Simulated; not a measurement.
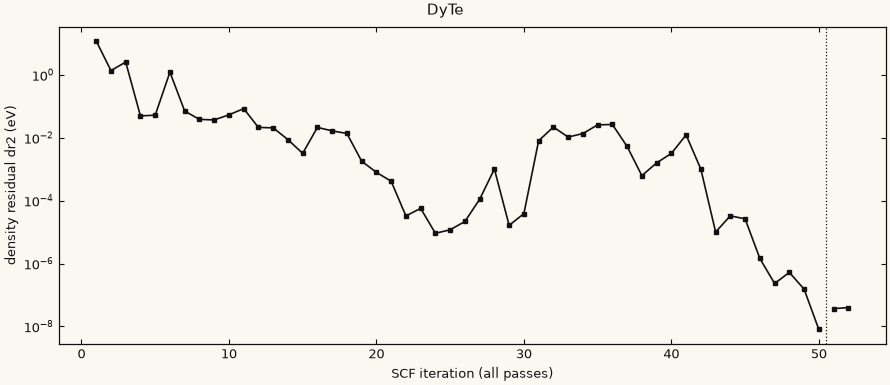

The plot shows the SCF iterations of a calculation: density residual dr2. The dotted line parts a first SCF on fewer bands from the closing SCF on all bands, which starts from the first one's density.

DyTe (2 atoms in the cell), run with an electronic-structure code.

```
crystal:
  lattice:
    - [0.0, 3.0459985149, 3.0459985149]
    - [3.0459985149, 0.0, 3.0459985149]
    - [3.0459985149, 3.0459985149, 0.0]
  atoms:
    - { symbol: Dy, position: [0.5, 0.5, 0.5], spin: 5.0, spin_axis: [0, 0, 1] }
    - { symbol: Te, position: [0.0, 0.0, 0.0] }
basis:
  ecutwfc: 420
  ecutrho_ratio: 4
kpoints:
  mp_grid: { grid: [8, 8, 8] }
hamiltonian:
  xc: pbesol
  hubbard: { sites: [{ species: Dy, l: f, u_eff: 6.0 }], double_counting: fll }
  pseudopotentials: { kind: paw_fr }
scf:
  occupations: { method: gaussian, width: 0.05 }
output:
  forces: true
  stress: true
magnetization:
  noncollinear: true
  spin_orbit: true
```

Launched with:
```bash
dft run input.yaml --threads 4 --pin off --max-ram 9216MiB --backend cpu --events-out ev --progress --plain --runs-dir out
```

Question: Did the calculation converge?

Answer: It was still iterating, at step 52, when the time limit ended it. There are 2 passes, of 50 and 2 iterations. The program keeps the magnetisation out of the quasi-Newton mixer until iteration 14 and then restarts the mixer with it.

Run time: the run behind this (2 atoms in its input) was stopped at its time limit after 1.8 min of wall time on 4 threads of Arm Neoverse V1, with a peak memory of 0.95 GiB. The host was shared, and the program was a development build.
